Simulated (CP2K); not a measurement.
# BNH3F3 (SMILES [NH3+][B-](F)(F)F): HF/cc-pVDZ

Aim: the vertical singlet–triplet gap of BNH3F3 at HF/cc-pVDZ, from 2 runs. 

The calculation is run with CP2K 2026.2.

1 further run of the same task is left out (set aside as unsound or not needed).

## Step 1: The structure to begin with

The species is BNH3F3 (8 atoms), meant as a singlet with charge 0. SMILES: `[NH3+][B-](F)(F)F`. Geometry: relaxed at PBE0-D4/def2-TZVP.

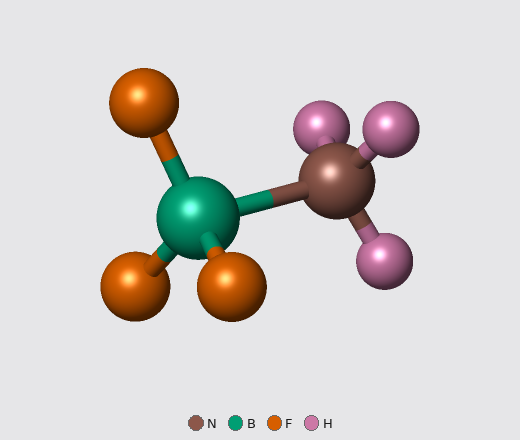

Viewed from a chosen angle; nitrogen brown, boron teal, fluorine orange, hydrogen pink.

## Step 2: A single-point energy at HF/cc-pVDZ

Input file job.inp:

```
&GLOBAL
 PROJECT_NAME job
 RUN_TYPE ENERGY
 PRINT_LEVEL MEDIUM
&END GLOBAL

&FORCE_EVAL
 METHOD QS
 &DFT
  BASIS_SET_FILE_NAME ./cc_pvdz.basis
  POTENTIAL_FILE_NAME POTENTIAL
  &QS
   METHOD GAPW
   EPS_DEFAULT 1.0E-10
  &END QS
  &MGRID
   CUTOFF 280
   REL_CUTOFF 50
   NGRIDS 4
  &END MGRID
  &POISSON
   PERIODIC NONE
   POISSON_SOLVER MULTIPOLE
  &END POISSON
  &SCF
   SCF_GUESS ATOMIC
   EPS_SCF 1.0E-07
   MAX_SCF 80
   ADDED_MOS 10
   &DIAGONALIZATION
    ALGORITHM STANDARD
   &END DIAGONALIZATION
   &MIXING
    METHOD DIRECT_P_MIXING
    ALPHA 0.4
   &END MIXING
  &END SCF
  &XC
   &XC_FUNCTIONAL NONE
   &END XC_FUNCTIONAL
   &HF
    FRACTION 1
    &SCREENING
     EPS_SCHWARZ 1.0E-10
    &END SCREENING
    &MEMORY
     MAX_MEMORY 1050
    &END MEMORY
   &END HF
  &END XC
  &PRINT
   &MOMENTS
    PERIODIC F
    REFERENCE COM
    MAX_MOMENT 1
   &END MOMENTS
   &MO ON
    ENERGIES T
    OCCUPATION_NUMBERS T
    NDIGITS 6
    &EACH
     QS_SCF 0
    &END EACH
    ADD_LAST NUMERIC
   &END MO
   &LOWDIN ON
   &END LOWDIN
   &HIRSHFELD OFF
   &END HIRSHFELD
  &END PRINT
 &END DFT
 &SUBSYS
  &CELL
   ABC 9.8 9.3 10.2
   PERIODIC NONE
  &END CELL
  &COORD
   N      4.277800     4.424000     5.864300
   B      5.311100     4.515100     4.550500
   F      6.300700     3.616000     4.840500
   F      4.528200     4.164300     3.484700
   F      5.723200     5.819700     4.539200
   H      3.499300     5.063700     5.740600
   H      4.773300     4.671000     6.715300
   H      3.915300     3.480300     5.957900
  &END COORD
  &KIND N
   BASIS_SET cc-pVDZ
   POTENTIAL ALL
   LEBEDEV_GRID 194
   RADIAL_GRID 100
  &END KIND
  &KIND B
   BASIS_SET cc-pVDZ
   POTENTIAL ALL
   LEBEDEV_GRID 194
   RADIAL_GRID 100
  &END KIND
  &KIND F
   BASIS_SET cc-pVDZ
   POTENTIAL ALL
   LEBEDEV_GRID 194
   RADIAL_GRID 100
  &END KIND
  &KIND H
   BASIS_SET cc-pVDZ
   POTENTIAL ALL
   LEBEDEV_GRID 194
   RADIAL_GRID 100
  &END KIND
 &END SUBSYS
&END FORCE_EVAL
```

The run is started by

```
$ OMP_NUM_THREADS=1 cp2k.psmp job.inp > job.out
```

Standard output (excerpt; [...] marks lines left out):

```text
CP2K| version string:                                       CP2K version 2026.2
[...]
 GLOBAL| Method name                                                        CP2K
[...]
 GLOBAL| Run type                                                         ENERGY
[...]
 DFT| Spin restricted Kohn-Sham (RKS) calculation                            RKS
 DFT| Multiplicity                                                             1
[...]
 DFT| Charge                                                                   0
[...]
 QS| Method:                                                                GAPW
[...]
 QS| Density cutoff [a.u.]:                                                140.0
[...]
 QS| Relative density cutoff [a.u.]:                                        25.0
[...]
                             - Atoms:                                          8
[...]
                             - Spherical basis functions:                     85
[...]
 Number of electrons:                                                         42
[...]
     1 P_Mix/Diag. 0.40E+00    5.2     1.13379492      -380.0871385110 -3.80E+02
[...]
    16 DIIS/Diag.  0.48E-07    0.3     0.00000004      -379.4336562192 -1.14E-13
  *** SCF run converged in    16 steps ***
[...]
  Overlap energy of the core charge distribution:               0.00000591850808
  Self energy of the core charge distribution:               -381.97350548299426
  Core Hamiltonian energy:                                    -26.08804853159064
  Hartree energy:                                              84.57286768155265
  Exchange-correlation energy:                                  0.00000000000000
  Hartree-Fock Exchange energy:                               -42.03368583443852
[...]
                     Mulliken Population Analysis
 #  Atom  Element  Kind  Atomic population                           Net charge
       1     N        1          7.058931                             -0.058931
       2     B        2          4.443905                              0.556095
       3     F        3          9.318332                             -0.318332
       4     F        3          9.318547                             -0.318547
       5     F        3          9.318105                             -0.318105
       6     H        4          0.847400                              0.152600
       7     H        4          0.847190                              0.152810
       8     H        4          0.847592                              0.152408
 # Total charge                             42.000000                 -0.000000
[...]
  Dipole moment [Debye]
    X= -0.4003618E+01 Y= -0.3549233E+00 Z=  0.5087149E+01  Total=      6.4833642
 ENERGY| Total FORCE_EVAL ( QS ) energy [hartree]           -379.433656219218562
[...]
```

It took 11 s on 1 thread of Arm Neoverse V1, shared host; peak memory 0.5 GiB.

## Step 3: The triplet

Input file run.inp:

```
&GLOBAL
 PROJECT_NAME run
 RUN_TYPE ENERGY
 PRINT_LEVEL MEDIUM
&END
&FORCE_EVAL
 METHOD QS
 &DFT
  BASIS_SET_FILE_NAME ./cc_pvdz.basis
  POTENTIAL_FILE_NAME POTENTIAL
  CHARGE 0
  MULTIPLICITY 3
  UKS T
  &QS
   METHOD GAPW
   EPS_DEFAULT 1.0E-10
  &END
  &MGRID
   CUTOFF 280
   REL_CUTOFF 50
   NGRIDS 4
  &END
  &POISSON
   PERIODIC NONE
   POISSON_SOLVER MULTIPOLE
  &END
  &SCF
   SCF_GUESS ATOMIC
   EPS_SCF 1.0E-06
   MAX_SCF 40
   &OT ON
    MINIMIZER CG
    PRECONDITIONER FULL_ALL
   &END
   &OUTER_SCF
    EPS_SCF 1.0E-06
    MAX_SCF 8
   &END
  &END
  &XC
   &XC_FUNCTIONAL NONE
   &END
   &HF
    FRACTION 1
    &SCREENING
     EPS_SCHWARZ 1.0E-10
     SCREEN_ON_INITIAL_P F
    &END
    &INTERACTION_POTENTIAL
     POTENTIAL_TYPE COULOMB
    &END
    &MEMORY
     MAX_MEMORY 1050
    &END
   &END
  &END
  &PRINT
   &MOMENTS
    PERIODIC F
    REFERENCE COM
    MAX_MOMENT 1
   &END
   &MO_CUBES
    NLUMO 1
    NHOMO -1
    WRITE_CUBE F
   &END
   &LOWDIN ON
   &END
   &HIRSHFELD OFF
   &END
  &END
 &END
 &SUBSYS
  &CELL
   ABC [angstrom] 9.8 9.3 10.2
   PERIODIC NONE
  &END
  &COORD
   N     -0.501800    -0.052400     0.645700
   B      0.531500     0.038700    -0.668100
   F      1.521100    -0.860400    -0.378100
   F     -0.251400    -0.312100    -1.733900
   F      0.943600     1.343300    -0.679400
   H     -1.280300     0.587300     0.522000
   H     -0.006300     0.194600     1.496700
   H     -0.864300    -0.996100     0.739300
  &END
  &TOPOLOGY
   &CENTER_COORDINATES
   &END
  &END
  &KIND N
   BASIS_SET cc-pVDZ
   POTENTIAL ALL
   LEBEDEV_GRID 194
   RADIAL_GRID 100
  &END
  &KIND B
   BASIS_SET cc-pVDZ
   POTENTIAL ALL
   LEBEDEV_GRID 194
   RADIAL_GRID 100
  &END
  &KIND F
   BASIS_SET cc-pVDZ
   POTENTIAL ALL
   LEBEDEV_GRID 194
   RADIAL_GRID 100
  &END
  &KIND H
   BASIS_SET cc-pVDZ
   POTENTIAL ALL
   LEBEDEV_GRID 194
   RADIAL_GRID 100
  &END
 &END
&END
```

The run is started by

```
$ OMP_NUM_THREADS=1 cp2k.psmp -i run.inp -o run.out
```

Standard output (excerpt; [...] marks lines left out):

```text
CP2K| version string:                                       CP2K version 2026.2
[...]
 GLOBAL| Method name                                                        CP2K
[...]
 GLOBAL| Run type                                                         ENERGY
[...]
 DFT| Spin unrestricted (spin-polarized) Kohn-Sham calculation               UKS
 DFT| Multiplicity                                                             3
[...]
 DFT| Charge                                                                   0
[...]
 QS| Method:                                                                GAPW
[...]
 QS| Density cutoff [a.u.]:                                                140.0
[...]
 QS| Relative density cutoff [a.u.]:                                        25.0
[...]
                             - Atoms:                                          8
[...]
                             - Spherical basis functions:                     85
[...]
 Number of electrons:                                                         22
[...]
     1 OT CG       0.15E+00    5.4     0.14677525      -364.4306913699 -3.64E+02
[...]
    15 OT CG       0.71E+00    0.6     0.00000056      -379.0683291255 -2.46E-09
  *** SCF run converged in    15 steps ***
[...]
  Overlap energy of the core charge distribution:               0.00000591850808
  Self energy of the core charge distribution:               -381.97350548299426
  Core Hamiltonian energy:                                    -26.25852210129610
  Hartree energy:                                              84.97889680339068
  Exchange-correlation energy:                                  0.00000000000000
  Hartree-Fock Exchange energy:                               -41.83479486909525
[...]
  Dipole moment [Debye]
    X= -0.1176547E+01 Y= -0.1010778E+00 Z=  0.1499116E+01  Total=      1.9083574
[...]
 WARNING : did not converge in ot_eigensolver
 number of iterations          299  exceeded maximum
 current gradient / target gradient   2.0700538229196040E-005  /    1.0000000000000001E-005
[...]
 HOMO - LUMO gap [eV] :   12.672830
 ENERGY| Total FORCE_EVAL ( QS ) energy [hartree]           -379.068329125514879
[...]
```

Wall time 58 s (1 thread of Arm Neoverse V1, shared host); peak memory 0.53 GiB.

## Step 4: Outcome

At HF/cc-pVDZ:

```
                                        quantity          value
                           singlet: total energy  -379.43366 Eh
                          singlet: dipole moment         6.48 D
                            singlet: HOMO energy      -14.96 eV
                            singlet: LUMO energy        3.57 eV
                          singlet: HOMO–LUMO gap       18.53 eV
                           triplet: total energy  -379.06833 Eh
                          triplet: dipole moment         1.91 D
     triplet: HOMO energy (highest over α and β)       -3.96 eV
                                   triplet: ⟨S²⟩          2.012
vertical energy of the triplet above the singlet       9.941 eV
```

In words: At this shape the triplet lies 9.94 eV (959 kJ/mol) above the singlet.
